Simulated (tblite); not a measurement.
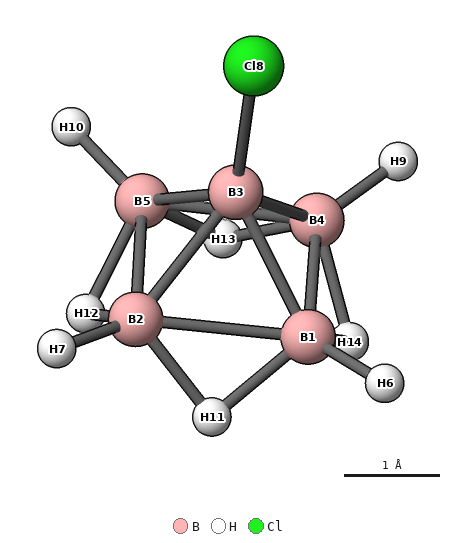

**Figure 1.** The structure as given in the input (ball-and-stick view, seen at a tilt; atoms are numbered from 1 in the order of the input). Bond lengths as drawn: B–B 1.69 to 1.85 Å, B–Cl 1.82 Å and B–H 1.17 to 1.34 Å.

# Geometry relaxation, with input and output: B5H8Cl

B5H8Cl (nido-B5H9 (Cl for H, site b on B)), computed with GFN2-xTB geometry optimisation, gas phase (tblite 0.8.0).

Input file
```
{"job": {"xc": "GFN2-xTB", "basis": "xTB", "kind": "relax"}, "charge": 0, "multiplicity": 1}
B     -1.180000     0.539700     0.037600
B      0.340800     0.706800     1.034300
B     -0.251400    -0.805400     0.525400
B     -0.292800    -0.525200    -1.167300
B      1.243000    -0.372800    -0.146300
H     -2.321700     0.780100     0.228800
H      0.574200     1.086100     2.121900
Cl    -0.733000    -2.271800     1.491100
H     -0.620600    -1.244900    -2.025800
H      2.260100    -0.942500    -0.124900
H     -0.437200     1.577500     0.406600
H      1.408100     0.882800     0.264100
H      0.924900    -0.051300    -1.399500
H     -0.915200     0.640500    -1.268200
```

The first line tells a small driver script what to run in tblite; the rest is the geometry in Å.

Run on 1 CPU thread, shared host.

Run as:
```bash
OMP_NUM_THREADS=1 python <driver script> task.json out
```

The program's output
```
step      E/eV     max force
  0    -401.17026    0.387
  1    -401.17437    0.127
  2    -401.17550    0.083
  3    -401.17591    0.054
  4    -401.17626    0.035
  5    -401.17636    0.030
  6    -401.17644    0.026
  7    -401.17650    0.026
  8    -401.17653    0.020
  9    -401.17655    0.009
 10    -401.17656    0.008
 11    -401.17657    0.010
 12    -401.17658    0.010
 13    -401.17658    0.005
 14    -401.17658    0.004
 15    -401.17658    0.005
 16    -401.17659    0.007
 17    -401.17659    0.005
 18    -401.17659    0.002
```

Trajectory as extended XYZ (Å, eV, eV/Å), 12 frames, from step=0 to step=18
```
14
Properties=species:S:1:pos:R:3:forces:R:3 step=0 energy=-401.17026
B    -1.1800    0.5397    0.0376   -0.3830   0.0000   0.0550
B     0.3408    0.7068    1.0343    0.0940   0.0360   0.2760
B    -0.2514   -0.8054    0.5254   -0.0940   0.0580  -0.1220
B    -0.2928   -0.5252   -1.1673    0.0540  -0.0400   0.1650
B     1.2430   -0.3728   -0.1463   -0.0310  -0.0170  -0.0380
H    -2.3217    0.7801    0.2288    0.2690  -0.0570  -0.0420
H     0.5742    1.0861    2.1219   -0.0390  -0.0250  -0.1080
Cl   -0.7330   -2.2718    1.4911   -0.0170  -0.0460   0.0240
H    -0.6206   -1.2449   -2.0258   -0.0240  -0.0120  -0.0430
H     2.2601   -0.9425   -0.1249    0.0900  -0.0210  -0.0030
H    -0.4372    1.5775    0.4066    0.0120   0.0670  -0.0240
H     1.4081    0.8828    0.2641    0.0460   0.0430  -0.0160
H     0.9249   -0.0513   -1.3995    0.0250   0.0040  -0.0830
H    -0.9152    0.6405   -1.2682   -0.0020   0.0120  -0.0400
14
Properties=species:S:1:pos:R:3:forces:R:3 step=1 energy=-401.17437
B    -1.1855    0.5397    0.0384   -0.1140  -0.0290   0.0210
B     0.3421    0.7073    1.0382    0.0340  -0.0140   0.0910
B    -0.2527   -0.8046    0.5237   -0.0990   0.0570  -0.0560
B    -0.2920   -0.5258   -1.1650    0.0190  -0.0580   0.0800
B     1.2426   -0.3731   -0.1468    0.0040  -0.0120  -0.0290
H    -2.3179    0.7793    0.2282    0.0730  -0.0200  -0.0100
H     0.5736    1.0858    2.1203   -0.0120   0.0110   0.0100
Cl   -0.7332   -2.2724    1.4914   -0.0120  -0.0330   0.0120
H    -0.6209   -1.2451   -2.0264   -0.0080   0.0150  -0.0040
H     2.2614   -0.9428   -0.1249    0.0540  -0.0070  -0.0030
H    -0.4370    1.5784    0.4063    0.0080   0.0420  -0.0130
H     1.4088    0.8834    0.2639    0.0340   0.0350  -0.0080
H     0.9253   -0.0512   -1.4007    0.0250   0.0050  -0.0690
H    -0.9152    0.6406   -1.2688   -0.0070   0.0070  -0.0210
14
Properties=species:S:1:pos:R:3:forces:R:3 step=3 energy=-401.17591
B    -1.1892    0.5385    0.0390    0.0430  -0.0040  -0.0150
B     0.3435    0.7066    1.0415    0.0020  -0.0160  -0.0170
B    -0.2572   -0.8024    0.5218   -0.0490   0.0020   0.0220
B    -0.2913   -0.5284   -1.1619    0.0020  -0.0330   0.0020
B     1.2429   -0.3735   -0.1482    0.0140   0.0060  -0.0200
H    -2.3157    0.7786    0.2279   -0.0530   0.0060   0.0100
H     0.5731    1.0864    2.1213    0.0000   0.0160   0.0500
Cl   -0.7338   -2.2738    1.4919   -0.0060  -0.0090  -0.0030
H    -0.6213   -1.2444   -2.0265   -0.0030   0.0130   0.0080
H     2.2636   -0.9430   -0.1251    0.0120   0.0050  -0.0020
H    -0.4366    1.5801    0.4058    0.0070   0.0050   0.0010
H     1.4103    0.8850    0.2636    0.0160   0.0140  -0.0010
H     0.9265   -0.0510   -1.4038    0.0230  -0.0020  -0.0370
H    -0.9156    0.6408   -1.2696   -0.0080  -0.0060   0.0030
14
Properties=species:S:1:pos:R:3:forces:R:3 step=4 energy=-401.17626
B    -1.1893    0.5380    0.0387    0.0150   0.0250  -0.0180
B     0.3440    0.7060    1.0422    0.0040   0.0000  -0.0080
B    -0.2601   -0.8016    0.5218    0.0000  -0.0160   0.0310
B    -0.2909   -0.5303   -1.1607    0.0060  -0.0080  -0.0070
B     1.2434   -0.3734   -0.1492    0.0010   0.0120  -0.0130
H    -2.3165    0.7785    0.2281   -0.0340   0.0040   0.0050
H     0.5730    1.0871    2.1231   -0.0040   0.0030   0.0200
Cl   -0.7341   -2.2745    1.4919   -0.0060  -0.0020  -0.0060
H    -0.6215   -1.2437   -2.0263   -0.0060  -0.0010  -0.0020
H     2.2648   -0.9429   -0.1252   -0.0040   0.0080  -0.0020
H    -0.4363    1.5808    0.4056    0.0080  -0.0090   0.0050
H     1.4113    0.8859    0.2635    0.0080   0.0020   0.0000
H     0.9276   -0.0510   -1.4059    0.0190  -0.0070  -0.0170
H    -0.9159    0.6407   -1.2697   -0.0060  -0.0110   0.0120
14
Properties=species:S:1:pos:R:3:forces:R:3 step=6 energy=-401.17644
B    -1.1893    0.5390    0.0378   -0.0170   0.0190  -0.0050
B     0.3446    0.7057    1.0425    0.0040   0.0010   0.0110
B    -0.2614   -0.8018    0.5231    0.0240   0.0070   0.0010
B    -0.2904   -0.5316   -1.1603    0.0060  -0.0010   0.0040
B     1.2436   -0.3728   -0.1504   -0.0060   0.0070  -0.0030
H    -2.3181    0.7787    0.2283    0.0050   0.0010  -0.0040
H     0.5726    1.0874    2.1247   -0.0060  -0.0060  -0.0080
Cl   -0.7347   -2.2750    1.4917   -0.0070  -0.0030  -0.0020
H    -0.6219   -1.2436   -2.0263   -0.0060  -0.0070  -0.0040
H     2.2651   -0.9424   -0.1254   -0.0090   0.0090  -0.0020
H    -0.4357    1.5808    0.4058    0.0030  -0.0090   0.0030
H     1.4122    0.8865    0.2634    0.0020  -0.0030   0.0010
H     0.9291   -0.0514   -1.4079    0.0110  -0.0080  -0.0050
H    -0.9164    0.6401   -1.2692   -0.0050  -0.0070   0.0120
14
Properties=species:S:1:pos:R:3:forces:R:3 step=8 energy=-401.17653
B    -1.1898    0.5407    0.0369   -0.0030  -0.0030   0.0030
B     0.3450    0.7055    1.0432   -0.0010  -0.0040   0.0050
B    -0.2607   -0.8015    0.5239    0.0080   0.0140  -0.0120
B    -0.2898   -0.5325   -1.1599    0.0000  -0.0050   0.0050
B     1.2435   -0.3720   -0.1513    0.0010   0.0040   0.0000
H    -2.3190    0.7789    0.2283    0.0110   0.0020  -0.0040
H     0.5720    1.0874    2.1253   -0.0020  -0.0030  -0.0050
Cl   -0.7354   -2.2754    1.4913   -0.0030   0.0030  -0.0040
H    -0.6225   -1.2439   -2.0265   -0.0010  -0.0020   0.0040
H     2.2648   -0.9416   -0.1256   -0.0030   0.0050  -0.0020
H    -0.4352    1.5801    0.4061   -0.0030  -0.0030   0.0000
H     1.4128    0.8866    0.2635   -0.0010  -0.0020   0.0020
H     0.9306   -0.0521   -1.4092    0.0020  -0.0050   0.0010
H    -0.9170    0.6393   -1.2681   -0.0040   0.0010   0.0070
14
Properties=species:S:1:pos:R:3:forces:R:3 step=9 energy=-401.17655
B    -1.1899    0.5410    0.0368    0.0050  -0.0060   0.0020
B     0.3451    0.7053    1.0434   -0.0020  -0.0040   0.0000
B    -0.2604   -0.8011    0.5238    0.0000   0.0050  -0.0070
B    -0.2897   -0.5327   -1.1597   -0.0010  -0.0040   0.0030
B     1.2435   -0.3718   -0.1514    0.0030   0.0040  -0.0010
H    -2.3190    0.7790    0.2282    0.0060   0.0030  -0.0030
H     0.5719    1.0873    2.1253    0.0000  -0.0020   0.0000
Cl   -0.7356   -2.2754    1.4912   -0.0020   0.0050  -0.0050
H    -0.6226   -1.2440   -2.0265    0.0000  -0.0020   0.0060
H     2.2646   -0.9413   -0.1257    0.0000   0.0030  -0.0010
H    -0.4351    1.5799    0.4061   -0.0030  -0.0010   0.0000
H     1.4129    0.8866    0.2635   -0.0010  -0.0010   0.0020
H     0.9309   -0.0524   -1.4095    0.0000  -0.0040   0.0010
H    -0.9173    0.6392   -1.2678   -0.0040   0.0030   0.0050
14
Properties=species:S:1:pos:R:3:forces:R:3 step=11 energy=-401.17657
B    -1.1898    0.5410    0.0368    0.0060  -0.0010  -0.0010
B     0.3450    0.7051    1.0436   -0.0020   0.0000  -0.0030
B    -0.2601   -0.8007    0.5235   -0.0050  -0.0080   0.0030
B    -0.2896   -0.5331   -1.1594   -0.0010   0.0000   0.0000
B     1.2436   -0.3713   -0.1516    0.0030   0.0040  -0.0020
H    -2.3186    0.7792    0.2279    0.0000   0.0020   0.0000
H     0.5717    1.0871    2.1252    0.0000  -0.0010   0.0030
Cl   -0.7359   -2.2751    1.4908   -0.0010   0.0050  -0.0040
H    -0.6227   -1.2442   -2.0261   -0.0010  -0.0030   0.0040
H     2.2645   -0.9409   -0.1258    0.0040   0.0000  -0.0010
H    -0.4353    1.5797    0.4062   -0.0020   0.0010   0.0000
H     1.4129    0.8865    0.2637    0.0000   0.0010   0.0000
H     0.9312   -0.0528   -1.4096   -0.0010  -0.0010   0.0010
H    -0.9176    0.6392   -1.2672   -0.0010   0.0020   0.0010
14
Properties=species:S:1:pos:R:3:forces:R:3 step=13 energy=-401.17658
B    -1.1895    0.5410    0.0367   -0.0010   0.0030  -0.0020
B     0.3449    0.7048    1.0436   -0.0010   0.0000   0.0000
B    -0.2601   -0.8008    0.5233    0.0010  -0.0040   0.0020
B    -0.2896   -0.5334   -1.1592    0.0000   0.0010   0.0000
B     1.2439   -0.3708   -0.1519    0.0010   0.0000   0.0000
H    -2.3183    0.7794    0.2277    0.0000   0.0010   0.0010
H     0.5716    1.0869    2.1254    0.0000  -0.0010   0.0010
Cl   -0.7361   -2.2747    1.4902   -0.0020  -0.0010   0.0000
H    -0.6229   -1.2446   -2.0257   -0.0010  -0.0030   0.0010
H     2.2647   -0.9406   -0.1259    0.0040   0.0010   0.0000
H    -0.4355    1.5796    0.4062    0.0000   0.0020   0.0010
H     1.4129    0.8866    0.2637    0.0000   0.0020  -0.0010
H     0.9313   -0.0532   -1.4097   -0.0010   0.0010   0.0000
H    -0.9180    0.6393   -1.2667    0.0010   0.0010  -0.0020
14
Properties=species:S:1:pos:R:3:forces:R:3 step=14 energy=-401.17658
B    -1.1894    0.5410    0.0366   -0.0010   0.0020  -0.0010
B     0.3448    0.7048    1.0436   -0.0010   0.0000   0.0010
B    -0.2602   -0.8009    0.5233    0.0020   0.0000   0.0000
B    -0.2896   -0.5335   -1.1591   -0.0010   0.0000   0.0000
B     1.2440   -0.3707   -0.1519    0.0010  -0.0010   0.0010
H    -2.3182    0.7795    0.2277    0.0000   0.0010   0.0010
H     0.5716    1.0868    2.1255    0.0000  -0.0020   0.0000
Cl   -0.7362   -2.2747    1.4901   -0.0020  -0.0030   0.0010
H    -0.6229   -1.2447   -2.0256   -0.0010  -0.0030   0.0010
H     2.2648   -0.9406   -0.1260    0.0020   0.0020   0.0000
H    -0.4355    1.5796    0.4062    0.0000   0.0010   0.0010
H     1.4129    0.8866    0.2637    0.0000   0.0010  -0.0010
H     0.9313   -0.0532   -1.4097   -0.0010   0.0010   0.0000
H    -0.9180    0.6394   -1.2667    0.0010   0.0010  -0.0020
14
Properties=species:S:1:pos:R:3:forces:R:3 step=16 energy=-401.17659
B    -1.1893    0.5413    0.0364    0.0000   0.0000   0.0010
B     0.3447    0.7047    1.0437    0.0010  -0.0020   0.0010
B    -0.2600   -0.8012    0.5233    0.0020   0.0060  -0.0030
B    -0.2897   -0.5336   -1.1591    0.0000  -0.0020   0.0000
B     1.2442   -0.3706   -0.1520    0.0000  -0.0020   0.0020
H    -2.3181    0.7797    0.2277    0.0000   0.0000   0.0000
H     0.5716    1.0866    2.1256    0.0000  -0.0010  -0.0010
Cl   -0.7366   -2.2748    1.4900   -0.0020  -0.0030   0.0010
H    -0.6231   -1.2452   -2.0252    0.0000   0.0000   0.0010
H     2.2653   -0.9403   -0.1261    0.0000   0.0030  -0.0010
H    -0.4356    1.5798    0.4063    0.0000   0.0010   0.0000
H     1.4129    0.8868    0.2636   -0.0010   0.0000  -0.0010
H     0.9312   -0.0532   -1.4097   -0.0010   0.0000   0.0000
H    -0.9180    0.6395   -1.2667    0.0010   0.0000  -0.0020
14
Properties=species:S:1:pos:R:3:forces:R:3 step=18 energy=-401.17659
B    -1.1892    0.5416    0.0363    0.0010  -0.0010   0.0010
B     0.3446    0.7045    1.0438    0.0020   0.0000   0.0000
B    -0.2598   -0.8012    0.5232   -0.0010   0.0020   0.0000
B    -0.2898   -0.5337   -1.1590    0.0010   0.0000   0.0000
B     1.2444   -0.3706   -0.1519   -0.0010   0.0000   0.0010
H    -2.3180    0.7799    0.2277    0.0000  -0.0010   0.0000
H     0.5715    1.0863    2.1256    0.0000   0.0000   0.0000
Cl   -0.7369   -2.2750    1.4898    0.0000   0.0000  -0.0010
H    -0.6233   -1.2456   -2.0249    0.0000   0.0000   0.0010
H     2.2657   -0.9399   -0.1262    0.0000   0.0020   0.0000
H    -0.4357    1.5800    0.4064    0.0000   0.0000   0.0000
H     1.4129    0.8869    0.2634   -0.0010  -0.0010   0.0000
H     0.9310   -0.0533   -1.4097   -0.0010   0.0000   0.0000
H    -0.9179    0.6397   -1.2669    0.0010  -0.0010  -0.0010
```

Key numbers

```tsv
quantity	value
outcome	converged
total energy	−401.1766 eV
peak memory	0.17 GiB
```

The GFN2-xTB geometry optimisation behind this (14 atoms in its input) took 0.12 s (wall time) on one thread of Arm Neoverse V1. The machine was shared with other jobs.
